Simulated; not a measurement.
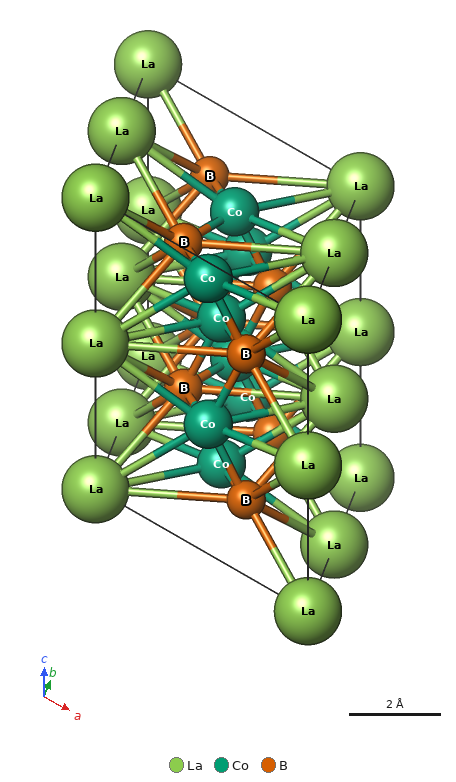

Figure 1. The structure as given in the input (ball-and-stick view of the cell of the calculation, seen at an oblique angle). An atom can appear more than once, as a periodic image.

## Run report: LaCo2B2, single-point calculation

- system: LaCo2B2 (I4/mmm, 20 atoms in the cell)
- method: DFT PBEsol, scalar-relativistic, plane waves, PAW, no spin polarisation

The structure was built on a prototype by a generator; it need not be a known phase. It belongs to a series of runs on one base structure; here: the perfect crystal in a cell of 20 atoms.

The input:
```yaml
crystal:
  lattice:
    - [-1.7790831223, -1.7790831223, -5.0639379722]
    - [0.0, 7.1163324891, 0.0]
    - [7.1163324891, 0.0, 0.0]
  atoms:
    - { symbol: La, position: [0.0, 0.0, 0.0] }
    - { symbol: La, position: [0.0, 0.0, 0.5] }
    - { symbol: La, position: [0.0, 0.5, 0.0] }
    - { symbol: La, position: [0.0, 0.5, 0.5] }
    - { symbol: Co, position: [0.5, 0.125, 0.875] }
    - { symbol: Co, position: [0.5, 0.125, 0.375] }
    - { symbol: Co, position: [0.5, 0.625, 0.875] }
    - { symbol: Co, position: [0.5, 0.625, 0.375] }
    - { symbol: Co, position: [0.5, 0.875, 0.125] }
    - { symbol: Co, position: [0.5, 0.875, 0.625] }
    - { symbol: Co, position: [0.5, 0.375, 0.125] }
    - { symbol: Co, position: [0.5, 0.375, 0.625] }
    - { symbol: B, position: [0.3323077875, 0.8330769469, 0.8330769469] }
    - { symbol: B, position: [0.3323077875, 0.8330769469, 0.3330769469] }
    - { symbol: B, position: [0.3323077875, 0.3330769469, 0.8330769469] }
    - { symbol: B, position: [0.3323077875, 0.3330769469, 0.3330769469] }
    - { symbol: B, position: [0.6676922125, 0.6669230531, 0.6669230531] }
    - { symbol: B, position: [0.6676922125, 0.6669230531, 0.1669230531] }
    - { symbol: B, position: [0.6676922125, 0.1669230531, 0.6669230531] }
    - { symbol: B, position: [0.6676922125, 0.1669230531, 0.1669230531] }
basis:
  ecutwfc: 420
  xc_grid: 2
kpoints:
  mp_grid: { grid: [4, 3, 3], shift: [0.5, 0.0, 0.0] }
hamiltonian:
  xc: pbesol
scf:
  occupations: { method: gaussian, width: 0.05 }
output:
  forces: true
  stress: true
  eigenvalues: true
  write_density: true
  write_potential: true
  elf: true
  volumetric_format: npy
```

Launched with:
```bash
dft run input.yaml --threads 8 --pin off --max-ram 14336MiB --backend cpu --events-out ev --progress --plain --runs-dir out
```

The program's output:
```
Engine: dft, x86_64-unknown-linux-gnu
Pseudopotentials: kind: paw
Pseudopotential: La, paw, valence charge 11, recommended cutoff 420 eV (normal), La.paw
Pseudopotential: Co, paw, valence charge 17, recommended cutoff 420 eV (normal), Co.paw
Pseudopotential: B, paw, valence charge 3, recommended cutoff 420 eV (normal), B.paw
Functional definition: PBEsol
  exchange = pbesol_x
  correlation = pbesol_c
Crystal: 20 atoms, lattice volume = 256.449 Å³
Basis set: ecut = 420 eV, 5009 PW (Γ), exchange–correlation on 80×96×96 points (8 copies of the dense FFT grid, shifted against one another)
Bands: 123, of which v1, the nominal top of the filled ones, is band 102 counted from 1 (101 counted from 0)
Symmetry: 16 space group operations
Space group: I4/mmm (ITA 139), of the structure as read, at distance tolerance 6.4e-5 Å
k-points: 12 of 36
Non-local potential: La, projectors of the file, l = 0: 3, l = 1: 2, l = 2: 2, l = 3: 3
Non-local potential: Co, projectors of the file, l = 0: 3, l = 1: 2, l = 2: 3, l = 3: 1
Non-local potential: B, projectors of the file, l = 0: 2, l = 1: 2, l = 2: 1
PAW form: soft (Blöchl's): semilocal exchange-correlation on the pseudo side does not see the compensation charge
PAW frozen core: La, regenerated for the run's functional, and the local potential with it (the file was generated under x = pbe(κ = 0.804, μ = 0.2195149727645171), c = pbe(β = 0.06672455060314922))
PAW frozen core: Co, regenerated for the run's functional, and the local potential with it (the file was generated under x = pbe(κ = 0.804, μ = 0.2195149727645171), c = pbe(β = 0.06672455060314922))
PAW frozen core: B, regenerated for the run's functional, and the local potential with it (the file was generated under x = pbe(κ = 0.804, μ = 0.2195149727645171), c = pbe(β = 0.06672455060314922))
PAW one-centre angular grid: La, 590 points (default); XC on 64 Gauss nodes
PAW one-centre angular grid: Co, 590 points (default); XC on 64 Gauss nodes
PAW one-centre angular grid: B, 110 points (default); XC on 64 Gauss nodes
Initial density: superposition of atomic densities (neutral atoms: chi_scale 0, normalization atom), corrected by the library's trained network
Initial wavefunctions: pseudopotential atomic-orbital guess
Functional: x = pbesol(κ = 0.804, μ = 0.12345679012345678), c = pbesol(β = 0.046)
SCF iter   1: F=—  HF=-66620.815171 eV  |F-HF|=—  |Δ(HF+E_count)|=         —  Δρ=1.53e-2  dr2=3.70e-1  ethr=1.77e-3  ⟨swp⟩=5.4  Hψ=5993  notcnv=0  defer=12
preconditioner: auto → Kerker (q_TF=auto, 2.626 Å⁻¹)  [metal: Δε(μ)=0.030 eV  Ē_g=7.059 eV  σ=0.050 eV  W_gap=0.33  n_scr=78 (ndim 8)  ℏωp=26.6 eV  f_vac=0.000  D(μ)=8.78/eV (n_scr^D=58)]
SCF iter   2: F=—  HF=-66620.768146 eV  |F-HF|=—  |Δ(HF+E_count)|=   4.70e-2  Δρ=2.93e-3  dr2=1.67e-2  ethr=1.81e-4  ⟨swp⟩=2.6  Hψ=2443  notcnv=0  defer=158
preconditioner: auto → Resta (q_TF=auto, 2.626 Å⁻¹)  ε∞=15.2  [insulator: Δε(μ)=0.080 eV  Ē_g=7.074 eV  σ=0.050 eV  W_gap=0.69  n_scr=78 (ndim 8)  ℏωp=26.6 eV  f_vac=0.000  D(μ)=6.04/eV (n_scr^D=40)  ε∞_Penn≈15.2]
SCF iter   3: F=—  HF=-66620.764028 eV  |F-HF|=—  |Δ(HF+E_count)|=   4.12e-3  Δρ=1.12e-3  dr2=3.35e-3  ethr=8.17e-6  ⟨swp⟩=2.0  Hψ=2338  notcnv=0  defer=158
SCF iter   4: F=—  HF=-66620.763077 eV  |F-HF|=—  |Δ(HF+E_count)|=   9.51e-4  Δρ=2.03e-4  dr2=1.44e-4  ethr=1.64e-6  ⟨swp⟩=2.0  Hψ=2152  notcnv=0  defer=158
SCF iter   5: F=—  HF=-66620.763071 eV  |F-HF|=—  |Δ(HF+E_count)|=   5.99e-6  Δρ=4.06e-5  dr2=3.53e-6  ethr=7.04e-8  ⟨swp⟩=2.0  Hψ=2332  notcnv=0  defer=158
SCF iter   6: F=—  HF=-66620.763369 eV  |F-HF|=—  |Δ(HF+E_count)|=   2.98e-4  Δρ=2.07e-5  dr2=8.87e-7  ethr=1.73e-9  ⟨swp⟩=2.0  Hψ=2487  notcnv=0  defer=158
SCF iter   7: F=-66620.763369 eV  HF=-66620.763369 eV  |F-HF|=7.03e-8  |Δ(HF+E_count)|=   8.38e-8  Δρ=7.88e-6  dr2=5.82e-8  ethr=4.90e-11  ⟨swp⟩=16.5  Hψ=12212  notcnv=0
SCF 1 converged in 7 iterations: F = -66620.763369 eV  dr2 = 5.82e-8
  greatest PAW one-centre occupation: 1.000 electrons in one spin orbital (limit 2), on the Co atom at site 11 (counted from 0), in its partial waves of l = 0
SCF converged after 7 iterations
Free energy (F): -66620.763369 eV
Harris-Foulkes:  -66620.763369 eV  (|F-HF|=7.03e-8)
Internal energy: -66620.756074 eV  (E = F + TS)
E sigma→0 (E₀):  -66620.759721 eV
Entropy (-TS):   -0.007295 eV (-0.365 meV/atom)
Fermi energy:    14.683314 eV
--- Per-component energies (eV) ---
  E_band       = -2285.660324
  E_kinetic    = 4823.734200
  E_local      = -35066.959263  (includes V_loc(G=0)·N_el)
  E_nonlocal   = 4109.310963
  E_hartree    = 15287.642443
  E_xc         = -2087.959688
  E_vxc        = -2552.205492  (∫ρ·V_xc dr)
  E_paw        = -33774.603593  (= ΣΔE_a)
  E_vpaw       = -4174.852835  (= ΣTr[D̂ρ^β])
  E_aug_tail   = 0.000766  (compensation charges beyond the density's cutoff)
  E_ewald      = -19914.224980
  E_core_change = 2.303079  (= ΣΔE_core)
  E_smearing   = -0.007295  (= −TS)
  E_closure    = -0.000000  (closes the sum)
  Σ components = -66620.763369   (vs F -66620.763369, Δ=0.00e0)
--- Forces (eV/Å), atoms counted from 1 ---
  atom   1  La     0.00000000    -0.00000000    -0.00000000
  atom   2  La     0.00000000    -0.00000000    -0.00000000
  atom   3  La     0.00000000    -0.00000000    -0.00000000
  atom   4  La     0.00000000    -0.00000000     0.00000000
  atom   5  Co     0.00675311    -0.00675311     0.00000000
  atom   6  Co     0.00675311    -0.00675311     0.00000000
  atom   7  Co     0.00675311    -0.00675311     0.00000000
  atom   8  Co     0.00675311    -0.00675311     0.00000000
  atom   9  Co    -0.00675311     0.00675311    -0.00000000
  atom  10  Co    -0.00675311     0.00675311    -0.00000000
  atom  11  Co    -0.00675311     0.00675311    -0.00000000
  atom  12  Co    -0.00675311     0.00675311    -0.00000000
  atom  13  B     -0.01099966    -0.01099966     0.04536191
  atom  14  B     -0.01099966    -0.01099966     0.04536191
  atom  15  B     -0.01099966    -0.01099966     0.04536191
  atom  16  B     -0.01099966    -0.01099966     0.04536191
  atom  17  B      0.01099966     0.01099966    -0.04536191
  atom  18  B      0.01099966     0.01099966    -0.04536191
  atom  19  B      0.01099966     0.01099966    -0.04536191
  atom  20  B      0.01099966     0.01099966    -0.04536191
  max |Σ_I F_I| component: 2.08e-17 eV/Å
--- Stress (GPa, compression-positive) ---
       -0.250294       0.133568      -0.035497
        0.133568      -0.250294      -0.035497
       -0.035497      -0.035497       0.387535
  P = ⅓ Tr σ = -0.0377 GPa (-0.377 kbar)
--- Band table (eV; the first three rows and the last of 12) ---
  k-point 0: bands = ["-80.0330", "-80.0159", "-80.0159", "-80.0159", "-80.0159", "-80.0158", "-80.0158", "-79.9989", "-43.6481", "-43.6400", "-43.6281", "-43.6199", "-43.5553", "-43.5553", "-43.5553", "-43.5553", "-43.5467", "-43.5467", "-43.5467", "-43.5467", "-43.4793", "-43.4711", "-43.4637", "-43.4556", "-43.2638", "-43.2469", "-43.2469", "-43.2469", "-43.2469", "-43.2468", "-43.2468", "-43.2298", "-17.3873", "-17.2585", "-17.2585", "-17.1369", "-1.9496", "-1.9496", "-1.7006", "-1.6765", "-1.3347", "-1.1396", "-1.1396", "-0.9258", "-0.6379", "-0.6375", "-0.4962", "-0.4962", "4.7021", "6.8407", "6.8407", "7.2842", "7.2842", "7.6968", "7.8839", "8.3829", "9.0462", "9.5139", "10.1925", "10.5614", "10.5614", "11.2626", "11.2666", "11.3078", "11.3215", "11.3215", "11.3838", "11.3838", "11.4470", "11.4470", "11.5410", "11.5410", "11.5641", "11.8293", "11.8925", "11.8925", "12.0458", "12.2543", "12.4988", "12.5077", "12.5872", "12.5882", "12.6697", "12.6697", "12.8269", "12.8269", "12.8703", "12.9156", "12.9156", "13.0162", "13.1583", "13.1583", "13.2591", "13.9555", "13.9628", "14.0035", "14.0936", "14.1315", "14.1315", "14.2555", "14.4237", "14.4258", "14.5791", "14.6578", "14.6578", "14.9028", "15.2439", "15.7606", "15.7965", "15.8923", "15.8923", "15.9563", "16.5773", "16.5773", "16.9000", "16.9000", "17.0863", "17.0863", "17.2006", "17.2008", "17.2029", "17.2309", "17.2309"]
  k-point 1: bands = ["-80.0306", "-80.0244", "-80.0159", "-80.0158", "-80.0158", "-80.0158", "-80.0074", "-80.0012", "-43.6356", "-43.6274", "-43.6185", "-43.6103", "-43.6014", "-43.5933", "-43.5921", "-43.5836", "-43.5177", "-43.5093", "-43.5092", "-43.5010", "-43.4896", "-43.4815", "-43.4759", "-43.4677", "-43.2615", "-43.2553", "-43.2469", "-43.2469", "-43.2469", "-43.2469", "-43.2384", "-43.2321", "-17.3551", "-17.2919", "-17.2286", "-17.1678", "-1.8868", "-1.7568", "-1.6602", "-1.4170", "-1.3253", "-1.1591", "-1.0883", "-1.0047", "-0.9808", "-0.8241", "-0.6023", "-0.5328", "5.2272", "5.9100", "7.1606", "7.3332", "7.6433", "7.6502", "7.7278", "7.8544", "9.5977", "9.8254", "10.1383", "10.5700", "10.6480", "10.8745", "10.9697", "11.0708", "11.0930", "11.1934", "11.4288", "11.5510", "11.6014", "11.6112", "11.6362", "11.6679", "11.7909", "11.8228", "11.8921", "11.9810", "12.0190", "12.2010", "12.3786", "12.4261", "12.4876", "12.5997", "12.6590", "12.6799", "12.7745", "12.7791", "13.2009", "13.2099", "13.2331", "13.2562", "13.2665", "13.3385", "13.3425", "13.6801", "13.7284", "13.8581", "14.0004", "14.0078", "14.0181", "14.1175", "14.5875", "14.5964", "14.7727", "14.8151", "14.9656", "15.1401", "15.2202", "15.5912", "15.5916", "15.8070", "16.0586", "16.3764", "16.5023", "16.5847", "16.5916", "16.9378", "16.9887", "17.0260", "17.0811", "17.2185", "17.2189", "17.2257", "17.2524"]
  k-point 2: bands = ["-80.0307", "-80.0244", "-80.0159", "-80.0159", "-80.0158", "-80.0158", "-80.0074", "-80.0012", "-43.6356", "-43.6274", "-43.6185", "-43.6103", "-43.6014", "-43.5933", "-43.5921", "-43.5836", "-43.5177", "-43.5093", "-43.5092", "-43.5010", "-43.4896", "-43.4815", "-43.4759", "-43.4677", "-43.2615", "-43.2553", "-43.2469", "-43.2469", "-43.2469", "-43.2469", "-43.2383", "-43.2321", "-17.3563", "-17.2906", "-17.2286", "-17.1678", "-1.8874", "-1.7572", "-1.6569", "-1.4163", "-1.2549", "-1.2229", "-1.0873", "-1.0096", "-0.9812", "-0.8242", "-0.6036", "-0.5316", "4.9546", "6.1288", "7.0365", "7.4687", "7.6088", "7.7702", "7.7986", "7.9346", "9.6550", "9.7208", "10.3265", "10.4785", "10.5658", "10.6781", "11.0451", "11.1041", "11.1182", "11.2116", "11.4435", "11.4817", "11.5328", "11.6258", "11.6406", "11.6861", "11.7596", "11.7949", "11.8388", "12.0914", "12.1190", "12.1729", "12.2377", "12.2817", "12.3491", "12.4914", "12.7480", "12.8528", "12.8825", "12.9356", "13.1898", "13.2012", "13.3109", "13.3225", "13.3422", "13.4080", "13.4321", "13.4492", "13.7266", "13.7537", "13.8464", "13.9356", "14.0447", "14.0493", "14.2823", "14.3485", "14.3625", "14.7453", "15.2552", "15.4804", "15.6574", "15.8149", "15.8479", "16.0168", "16.0511", "16.3560", "16.3812", "16.4465", "16.6809", "16.7509", "16.9432", "17.0128", "17.0474", "17.1408", "17.2151", "17.2243", "17.2418"]
  k-point 11: bands = ["-80.0287", "-80.0232", "-80.0232", "-80.0201", "-80.0116", "-80.0085", "-80.0085", "-80.0032", "-43.6350", "-43.6270", "-43.6270", "-43.6249", "-43.6061", "-43.5872", "-43.5547", "-43.5547", "-43.5392", "-43.5392", "-43.5217", "-43.5050", "-43.4828", "-43.4828", "-43.4673", "-43.4595", "-43.2596", "-43.2542", "-43.2542", "-43.2511", "-43.2426", "-43.2395", "-43.2395", "-43.2341", "-17.3241", "-17.2598", "-17.2598", "-17.1990", "-1.5958", "-1.5958", "-1.5046", "-1.4531", "-1.2674", "-1.1992", "-1.1992", "-1.0463", "-0.9952", "-0.9255", "-0.8679", "-0.8679", "5.5236", "6.4758", "6.4758", "6.9677", "7.9369", "7.9415", "7.9415", "8.0198", "10.0105", "10.0534", "10.5910", "10.5910", "10.6091", "10.6166", "10.6166", "10.9489", "11.2509", "11.2627", "11.2627", "11.2924", "11.4167", "11.4167", "11.4947", "11.7145", "11.7559", "11.7559", "11.7582", "11.8580", "11.8847", "12.0953", "12.0953", "12.3660", "12.3892", "12.3892", "12.8715", "12.9060", "12.9489", "13.0747", "13.0747", "13.2157", "13.3214", "13.3214", "13.3520", "13.3920", "13.5959", "13.5959", "13.7116", "13.7925", "13.7925", "13.8358", "13.8754", "14.0686", "14.8236", "14.9173", "15.2621", "15.3782", "15.4623", "15.4623", "15.4820", "15.7845", "15.7845", "15.8873", "16.3161", "16.4200", "16.4200", "16.6621", "16.6621", "16.6748", "16.7598", "16.9483", "16.9483", "17.0205", "17.0205", "17.1095", "17.1095"]
```

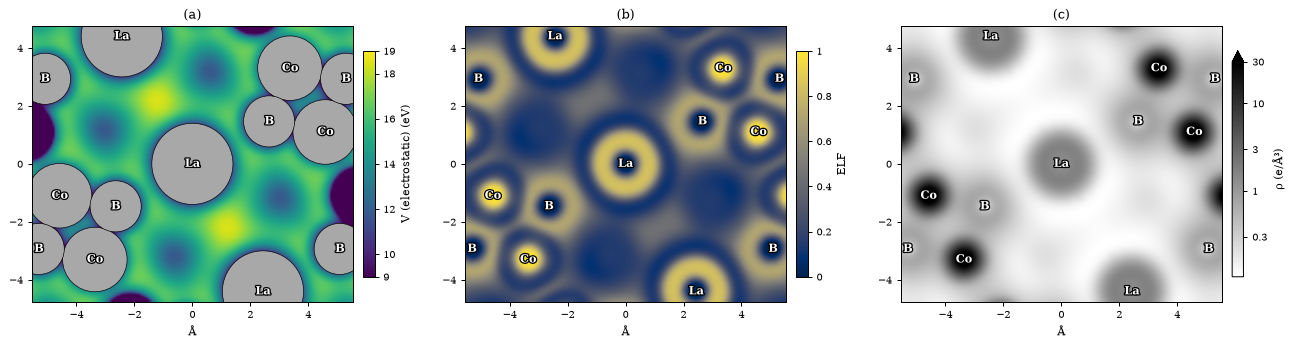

Figure 2. (a) electrostatic potential energy of an electron; (b) ELF; (c) valence electron density on the (111) plane of the calculation cell. Grey discs, where drawn, cover atomic cores. The section cuts through La, Co and B sites. Co–B (1.97 Å): ρ is about 0.73 e/Å³ halfway; the ELF is about 0.35 at the midpoint. La–B (3.03 Å): the density is about 0.18 e/Å³ at the midpoint; the ELF peaks at about 0.70 in the valence shell of B, 0.8 Å from its nucleus, and drops to about 0.15 between the two atoms; no shared pair; the contact is polar. Away from the nuclei the density in this plane falls to 0.1 e/Å³ at its lowest. The strong features right at La and Co lie inside the PAW spheres (semicore, d or f shells) and say nothing about bonding. Outside the cores the potential energy rises away from the atoms and is highest about 1.7 Å from the nearest atoms; outside the discs it spans about 9 eV, and its zero is arbitrary. Core electrons are frozen (PAW), so the fields are smoothed inside the atomic spheres.

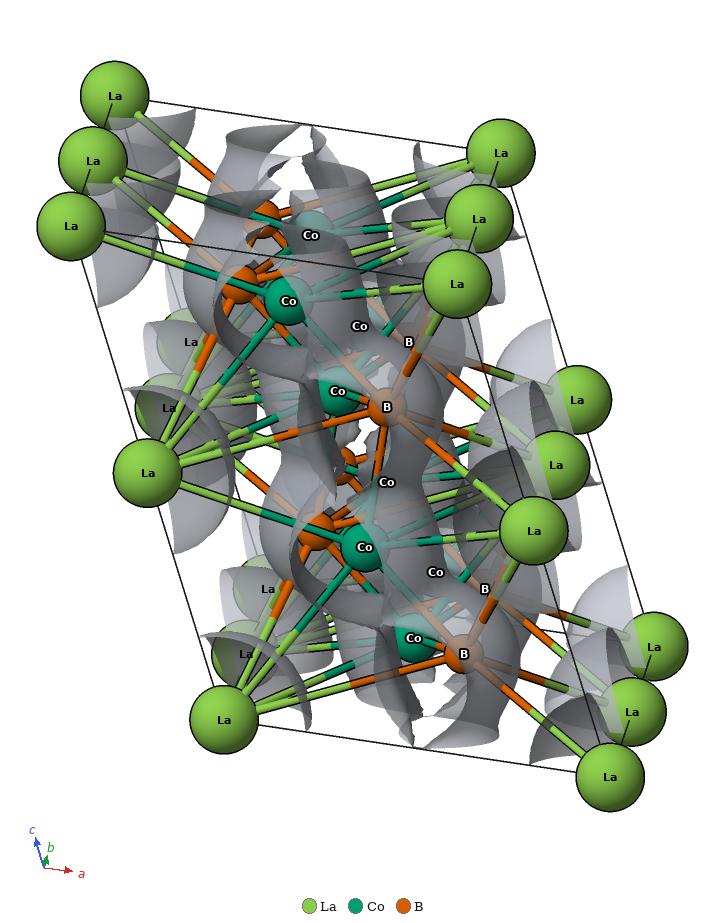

Figure 3. Isosurface of the valence electron density at 0.4 e/Å³ (grey), seen at an oblique angle. Sticks mark near contacts. The outline is the calculation cell. At this value the density is joined into sheets; it holds about 85 % of the electrons treated as valence (semicore included). It is pinched off along the La–B (3.03 Å), La–Co (3.09 Å) and La–B (3.38 Å) contacts. On the grid the lowest density along these lines, outside the cores, is 0.68 e/Å³ (Co–B, 1.97 Å), 0.18 e/Å³ (La–B, 3.03 Å), 0.18 e/Å³ (La–Co, 3.09 Å) and 0.14 e/Å³ (La–B, 3.38 Å).

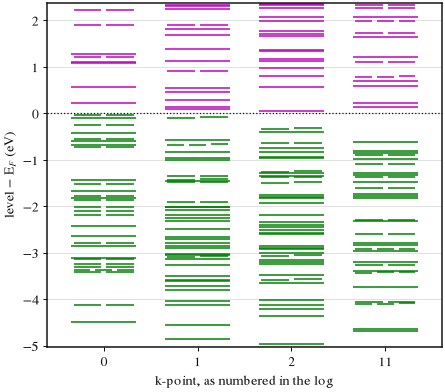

Figure 4. Kohn–Sham levels near the Fermi level (dotted) at the few k-points that the log prints; levels within 0.02 eV of each other stand side by side. The system is metallic on the full mesh.

Summary:

- outcome: converged
- space group (tolerance 0.01 Å): I4/mmm (139)
- electrons treated: 204
- free energy: −66620.7634 eV
- Fermi energy: 14.683 eV
- gap on the k-point mesh: none (metallic)
- pressure: −0.04 GPa
- largest force (length of the vector): 0.048 eV/Å
- hardware: 8 threads of Intel Xeon (Granite Rapids), 32 GiB of memory available, shared host
- wall time: 2.8 s (CPU time 19 s)
- peak memory: 1.8 GiB

The run has no spin polarisation, so a magnetic state may lie lower.
